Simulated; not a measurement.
## Electronic structure of CH3BF2Ga (SMILES [CH3][Ga+][B](F)F) (charge +1) in real space

The calculation's input:

```
crystal:
  periodic: [false, false, false]
  atoms:
    - {symbol: C, position_ang: [-0.431245, -1.426256, -0.499857]}
    - {symbol: B, position_ang: [2.277439, 1.046059, 1.271556]}
    - {symbol: F, position_ang: [1.887337, 2.238498, 1.597510]}
    - {symbol: F, position_ang: [3.474153, 0.590060, 1.472218]}
    - {symbol: Ga, position_ang: [0.850758, -0.256356, 0.339362]}
    - {symbol: H, position_ang: [-0.916643, -2.047990, 0.270799]}
    - {symbol: H, position_ang: [-1.191545, -0.820079, -1.019744]}
    - {symbol: H, position_ang: [0.087656, -2.074286, -1.225543]}
basis:
  gaussian: {orbitals: def2-TZVPD}
total_charge: 1
hamiltonian: {xc: pbe0}
output: {forces: true, orbitals: {seedname: orbitals}}
```

Launched as:

```sh
dft run input.yaml --threads 2 --pin off --max-ram 4350MiB --events-out events.jsonl --progress --plain --runs-dir runs
```

Geometry: B3LYP-D3(BJ)/def2-SVP.

Method: isolated molecule in a Gaussian basis; Kohn-Sham density functional theory, functional PBE0.

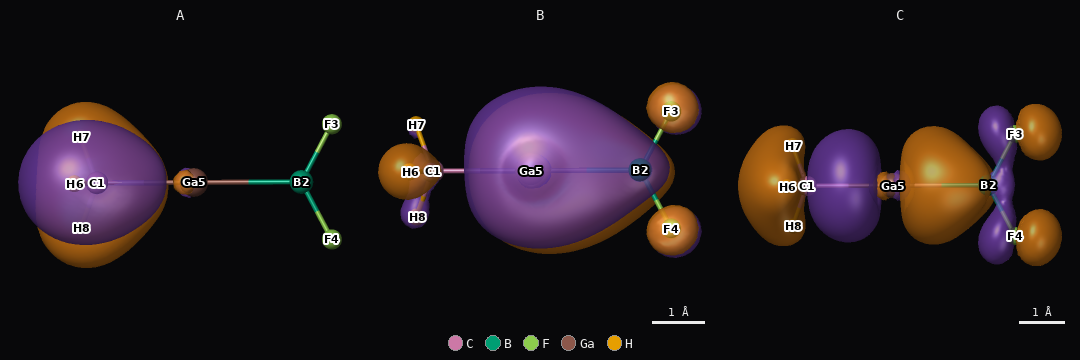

Figure 1. Three frontier orbitals at ±0.08 Å⁻³ᐟ² (orange and purple are the two phases), in no order.

Question: Which picture is the HOMO−1, the HOMO and the LUMO?

Answer: A is the HOMO−1 (−16.84 eV). Its weight (Hirshfeld) is mainly on C1 (about 50 %), H6 (about 25 %), H7 (about 10 %), H8 (about 10 %) and Ga5 (about 5 %). C is the HOMO (−14.09 eV). It lies mainly on Ga5 (about 30 %), C1 (about 30 %), B2 (about 20 %), F3 (about 10 %) and F4 (about 10 %). B is the LUMO (−7.95 eV). By Hirshfeld shares it lies mainly on Ga5 (about 65 %) and B2 (about 20 %).

Question: What is the HOMO–LUMO gap?

Answer: 6.14 eV between the orbital energies.

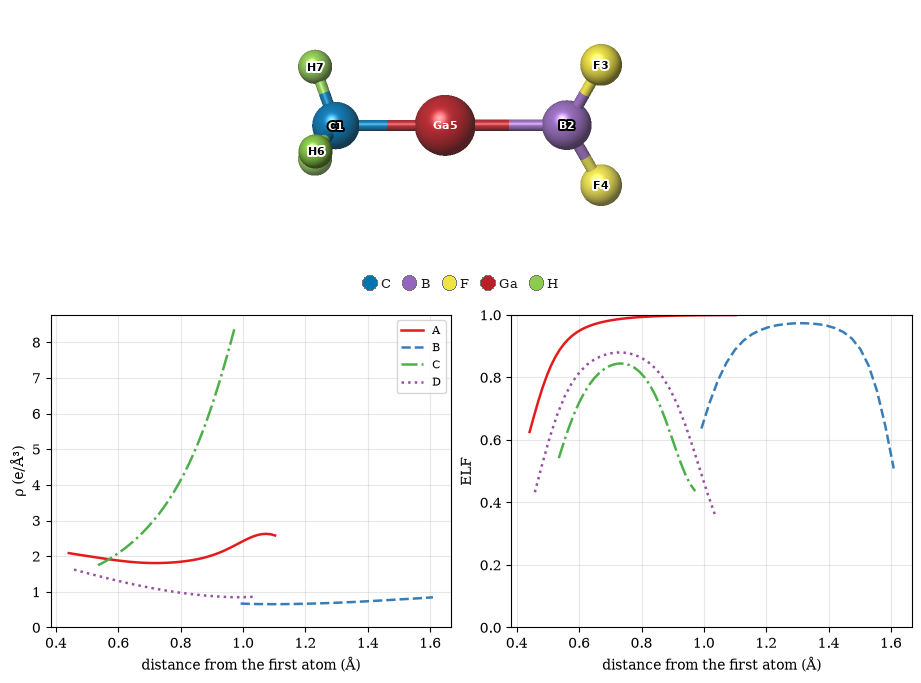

Figure 2. Electron density and ELF along straight lines between neighbouring atoms. The curves leave out the atomic cores. The structure is drawn too.

Question: Which curve belongs to which contact (B–F, C–Ga, C–H and Ga–B)? The first atom named is at distance zero.

Answer: Curve A: C–H (1.10 Å): ρ at the midpoint is about 1.9 e/Å³; the ELF climbs to about 1 towards the hydrogen, as it does in any bond to H: an ordinary covalent bond to hydrogen. Curve B: Ga–B (2.14 Å): ρ at the midpoint is about 0.66 e/Å³; the ELF peaks at about 1 between the atoms; localised, covalent bonding. Curve C: B–F (1.30 Å): ρ is about 2.4 e/Å³ halfway; the ELF peaks at about 0.85 between the atoms (a short, strongly polar bond). Curve D: C–Ga (1.93 Å): ρ is about 0.85 e/Å³ halfway; the ELF peaks at about 0.90 in the valence shell of C, 0.7 Å from its nucleus, and is about 0.60 at the midpoint.

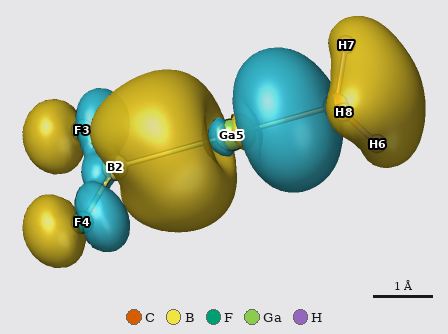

Figure 3. The HOMO at ±0.08 Å⁻³ᐟ² (yellow and cyan are the two phases), seen at an oblique angle.

Question: What is the character of this orbital?

Answer: It lies mainly on Ga5 (about 30 %), C1 (about 30 %), B2 (about 20 %), F3 (about 10 %) and F4 (about 10 %). Its energy is −14.09 eV.

Run time: the run behind this (8 atoms in its input) took 8.7 s of wall time on 2 threads of Arm Neoverse V2. The host was shared with other jobs. The program was a development build.
